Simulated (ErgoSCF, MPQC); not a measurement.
# A workflow on CH2F (SMILES [CH2]F)

We compute a series of 12 runs (UB3LYP/def2-SVP, UHF/def2-SVP) of CH2F. The setting varied is the radint, opt conv. 

Program for the calculation: ErgoSCF 3.8, MPQC 2.3.1.

8 further runs of the same task are left out: 8 set aside as unsound or not needed.

## (1) Starting point

CH2F has 4 atoms, charge 0, and is taken as a doublet. SMILES: `[CH2]F`. The shape is that of a PBE0-D4/def2-TZVP optimisation.

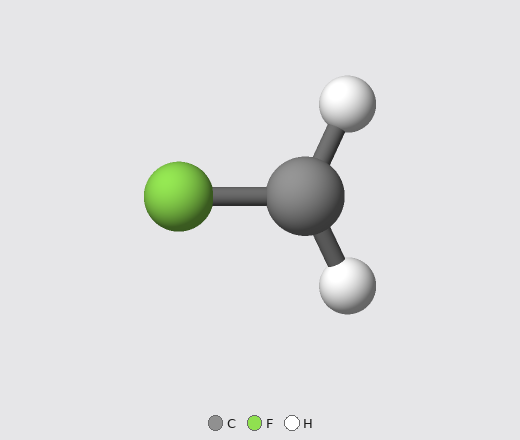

Viewed from a chosen angle; carbon grey, fluorine green, hydrogen white.

## (2) The energy at UB3LYP/def2-SVP (run 1)

Contents of input.xyz:

```xyz
4
CH2F
C     -0.030100    -0.057600    -0.131100
F      0.950000     0.694000     0.364600
H     -0.946900     0.472300    -0.352500
H      0.027000    -1.108700     0.119000
```

Contents of job.ego:

```
# CH2F
set_nthreads(1)
spin_polarization = 1
scf.output_mulliken_pop = 1
XC.radint = 1e-07
scf.use_diagonalization = 1
tmpdir = "."
basis = "def2-SVP"
scf.convergence_threshold = 1e-06
scf.max_number_of_iterations = 70
charge = 0
molecule "input.xyz"
run "B3LYP-G"
```

The basis set def2-SVP is read from a file made from the Basis Set Exchange's data (not shown).

On the command line:

```
$ ergo < job.ego
```

The program printed:

```text
[...]
INDF Weighted mixed functional:
[...]
INSC Energy   1 =        -57.38300014045
[...]
INDE E_LUMO =         -0.05197608825
[...]
INSC Energy  22 =       -138.96283404367  ( diff     -0.000000000063494 )
[...]
RESC CONVERGED after  22 iterations.
RESC FINAL ENERGY:       -138.96283404367
RESC FINAL <S2> =          0.75314017228
[...]
INSC SCF: dipole_moment_x [atomic units] =      -0.40859927
INSC SCF: dipole_moment_y [atomic units] =      -0.26629464
INSC SCF: dipole_moment_z [atomic units] =      -0.04896935
[...]
```

It took 6 s on 1 thread of Arm Neoverse V2, shared host; peak memory 0.26 GiB.

## (3) The singlet cation: a single-point energy at UB3LYP/def2-SVP (run 2)

input.xyz is that of step 2.

Contents of job.ego:

```
set_nthreads(1)
molecule "input.xyz"
spin_polarization = 0
XC.radint = 1e-07
basis = "def2-SVP"
scf.use_diagonalization = 1
scf.force_unrestricted = 1
scf.convergence_threshold = 1e-06
scf.max_number_of_iterations = 70
tmpdir = "."
scf.output_mulliken_pop = 1
charge = 1
run "B3LYP-G"
```

The basis set def2-SVP is read from a file made from the Basis Set Exchange's data (not shown).

On the command line:

```
$ ergo < job.ego
```

The program printed:

```text
[...]
INDF Weighted mixed functional:
[...]
INSC Energy   1 =        -55.61987895560
[...]
INDE E_LUMO =         -0.47805286282
[...]
INSC Energy  25 =       -138.61436906723  ( diff     -0.000000000051187 )
[...]
RESC CONVERGED after  25 iterations.
RESC FINAL ENERGY:       -138.61436906723
RESC FINAL <S2> =         -0.00000000000
[...]
INSC SCF: dipole_moment_x [atomic units] =      -0.25161210
INSC SCF: dipole_moment_y [atomic units] =      -0.22496917
INSC SCF: dipole_moment_z [atomic units] =      -0.23459173
[...]
```

Wall time 5.1 s (1 thread of Arm Neoverse V2, shared host); peak memory 0.26 GiB.

Runs 3 to 8 aren't shown in full; the table further down has their settings and results.

## (4) A geometry optimisation at UHF/def2-SVP (hessian update BFGS) (run 9)

Contents of mol.in:

```
% CH2F
molecule<Molecule>: (
    symmetry = c1
    unit = bohr
    { atoms geometry } = {
        C  [ -0.05688076 -0.10884822 -0.24774309 ]
        F  [ 1.79523982 1.31146993 0.68899415 ]
        H  [ -1.78938167 0.89251765 -0.66612846 ]
        H  [ 0.05102261 -2.09513935 0.22487741 ]
    }
)
basis<GaussianBasisSet>: (
    name = "def2-SVP"
    molecule = $:molecule
    basisdir = "."
    puream = yes
)
mpqc: (
    checkpoint = no
    savestate = no
    restart = no
    do_energy = yes
    do_gradient = no
    optimize = yes
    coor<SymmMolecularCoor>: (
        molecule = $:molecule
        generator<IntCoorGen>: ( molecule = $:molecule )
    )
    mole<UHF>: (
        molecule = $:molecule
        basis = $:basis
        total_charge = 0
        multiplicity = 2
        memory = 1000000000
        print_evals = yes
        print_npa = yes
        maxiter = 70
        guess_wavefunction<UHF>: (
            molecule = $:molecule
            total_charge = 0
            multiplicity = 2
            memory = 1000000000
            value_accuracy = 1e-3
            basis<GaussianBasisSet>: (
                name = "STO-3G"
                molecule = $:molecule
            )
        )
        coor = $..:coor
    )
    opt<QNewtonOpt>: (
        function = $..:mole
        max_iterations = 40
        update<BFGSUpdate>: ()
        convergence<MolEnergyConvergence>: (
            cartesian = yes
            energy = $..:..:mole
            max_grad = 0.001
            max_disp = 0.001
            graddisp = 0.001
        )
    )
)
```

The basis set def2-SVP is read from a file made from the Basis Set Exchange's data (not shown).

On the command line:

```
$ mpqc -o mol.out mol.in
```

The program printed:

```text
MPQC: Massively Parallel Quantum Chemistry
[...]
      USCF::init: total charge = 0
[...]
      iter     1 energy = -136.0917681197 delta = 5.69351e-01
[...]
    symmetry = c1
[...]
  <S^2>      = 0.758932
  total scf energy = -138.2966788103
[...]
  Total Gradient:
       1   C  -0.0001508932  -0.0001330670  -0.0001284785
       2   F  -0.0000295639  -0.0000062800   0.0000386022
       3   H   0.0000473736   0.0001390590   0.0000243756
       4   H   0.0001330835   0.0000002880   0.0000655007
  Max Gradient     :   0.0001508932   0.0010000000  yes
  Max Displacement :   0.0006452987   0.0010000000  yes
  Gradient*Displace:   0.0000003312   0.0010000000  yes
[...]
  Value of the MolecularEnergy: -138.2966788103
[...]
      nbasis = 38
[...]
    nalpha = 9
    nbeta = 8
[...]
```

Wall time 2 s (1 thread of Arm Neoverse V2, shared host).

The path in brief:

| step | energy from the first frame kept (eV) | largest force (eV/Å) |
| --- | --- | --- |
| 0 | 0.0000 | 0.4980 |
| 1 | -0.0066 | 0.2290 |
| 2 | -0.0098 | 0.1842 |
| 3 | -0.0109 | 0.0767 |
| 4 | -0.0110 | 0.0123 |

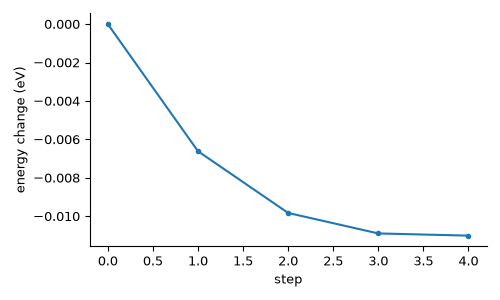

Energy along the run.

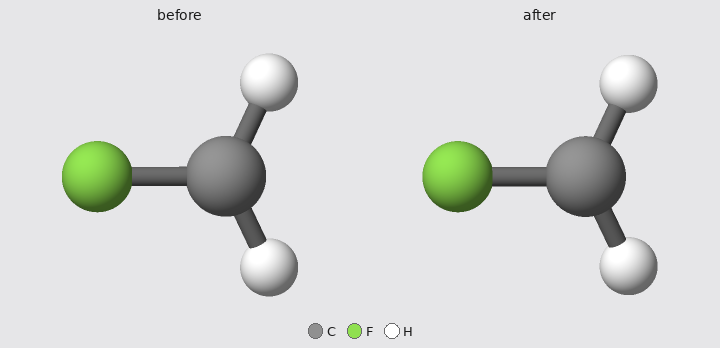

Before and after, at one scale.

After the run. Bond lengths: C1–F2 1.321 Å, C1–H3 1.082 Å, C1–H4 1.082 Å. Angles: F2–C1–H3 114.4°, F2–C1–H4 114.4°, H3–C1–H4 121.6°.

Runs 10 to 11 aren't shown in full; the table further down has their settings and results.

## (5) A geometry optimisation at UHF/def2-SVP (hessian update BFGS) (run 12)

mol.in, as its differences from that of step 4:

```diff
@@ -57,5 +57,5 @@
             energy = $..:..:mole
-            max_grad = 0.001
-            max_disp = 0.001
-            graddisp = 0.001
+            max_grad = 1e-05
+            max_disp = 1e-05
+            graddisp = 1e-05
         )
```

The basis set def2-SVP is read from a file made from the Basis Set Exchange's data (not shown).

On the command line:

```
$ mpqc -o mol.out mol.in
```

The program printed:

```text
MPQC: Massively Parallel Quantum Chemistry
[...]
      USCF::init: total charge = 0
[...]
      iter     1 energy = -136.0917681197 delta = 5.69351e-01
[...]
    symmetry = c1
[...]
  <S^2>      = 0.758938
  total scf energy = -138.2966790724
[...]
  Total Gradient:
       1   C  -0.0000027363  -0.0000019122  -0.0000010812
       2   F   0.0000038781   0.0000028951   0.0000017579
       3   H  -0.0000004939  -0.0000006007  -0.0000003114
       4   H  -0.0000006479  -0.0000003823  -0.0000003654
  Max Gradient     :   0.0000038781   0.0000100000  yes
  Max Displacement :   0.0000080372   0.0000100000  yes
  Gradient*Displace:   0.0000000001   0.0000100000  yes
[...]
  Value of the MolecularEnergy: -138.2966790724
[...]
      nbasis = 38
[...]
    nalpha = 9
    nbeta = 8
[...]
```

It took 3 s on 1 thread of Arm Neoverse V2, shared host.

Step by step:

```csv
step,energy from the first frame kept (eV),largest force (eV/Å)
0,0.0000,0.4980
1,-0.0066,0.2290
2,-0.0098,0.1842
3,-0.0109,0.0767
4,-0.0110,0.0123
5,-0.0110,0.0096
6,-0.0110,0.0021
7,-0.0110,0.0003
```

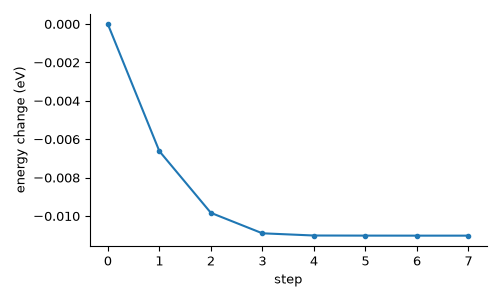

Energy along the run.

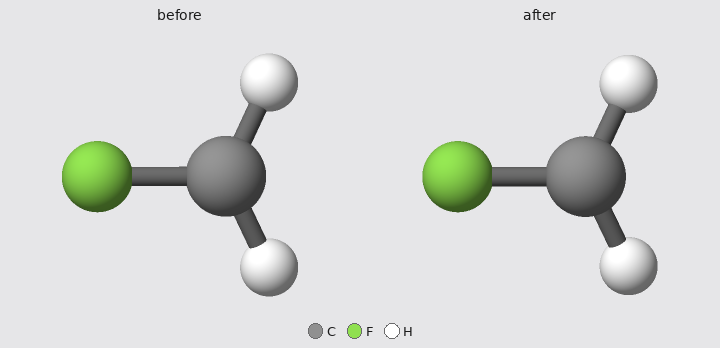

Before and after, at one scale.

After the run. Bond lengths: C1–F2 1.321 Å, C1–H3 1.082 Å, C1–H4 1.082 Å. Angles: F2–C1–H3 114.5°, F2–C1–H4 114.5°, H3–C1–H4 121.6°.

## (6) The series

```
run                               level  radint  opt conv  partner  energy (Eh)   ⟨S²⟩  wall time
  1                     UB3LYP/def2-SVP   1e-07         –     base  -138.962834  0.753        6 s
  2                     UB3LYP/def2-SVP   1e-07         –   cation  -138.614369      –      5.1 s
  3                     UB3LYP/def2-SVP   1e-09         –     base  -138.962860  0.753      6.3 s
  4                     UB3LYP/def2-SVP   1e-09         –   cation  -138.614392      –      5.4 s
  5                     UB3LYP/def2-SVP   1e-11         –     base  -138.962856  0.753      6.6 s
  6                     UB3LYP/def2-SVP   1e-11         –   cation  -138.614389      –      5.7 s
  7                     UB3LYP/def2-SVP   1e-13         –     base  -138.962854  0.753      6.9 s
  8                     UB3LYP/def2-SVP   1e-13         –   cation  -138.614387      –        6 s
  9  UHF/def2-SVP (hessian update BFGS)       –     0.001     base  -138.296679  0.759        2 s
 10  UHF/def2-SVP (hessian update BFGS)       –    0.0003     base  -138.296679  0.759      2.6 s
 11  UHF/def2-SVP (hessian update BFGS)       –    0.0001     base  -138.296679  0.759      2.7 s
 12  UHF/def2-SVP (hessian update BFGS)       –     1e-05     base  -138.296679  0.759        3 s
```

Convergence of the total energy of doublet CH2F with the radint, against the last point:

```csv
radint,from the last (mEh),wall time
1e-07,+0.020,6 s
1e-09,-0.006,6.3 s
1e-11,-0.002,6.6 s
1e-13,+0.000,6.9 s
```

Convergence of the dipole moment of doublet CH2F with the radint, against the last point:

```csv
radint,from the last (D),wall time
1e-07,-0.0000,6 s
1e-09,-0.0000,6.3 s
1e-11,+0.0000,6.6 s
1e-13,+0.0000,6.9 s
```

## (7) Outcome

| quantity | value |
| --- | --- |
| run 12, UHF/def2-SVP: total energy at the end | -138.29668 Eh |
| run 12, UHF/def2-SVP: ⟨S²⟩ | 0.759 |
| vertical ionisation energy (to the singlet cation) (run 1, radint 1e-07) | 9.482 eV |
| vertical ionisation energy (to the singlet cation) (run 3, radint 1e-09) | 9.482 eV |
| vertical ionisation energy (to the singlet cation) (run 5, radint 1e-11) | 9.482 eV |
| vertical ionisation energy (to the singlet cation) (run 7, radint 1e-13) | 9.482 eV |

For the total energy of doublet CH2F to stay within 0.01 mEh of the last point, 1e-09 is the first point of the series from which all later ones do (6.3 s against 6.9 s). All runs together took 58 s, the longest 6.9 s.
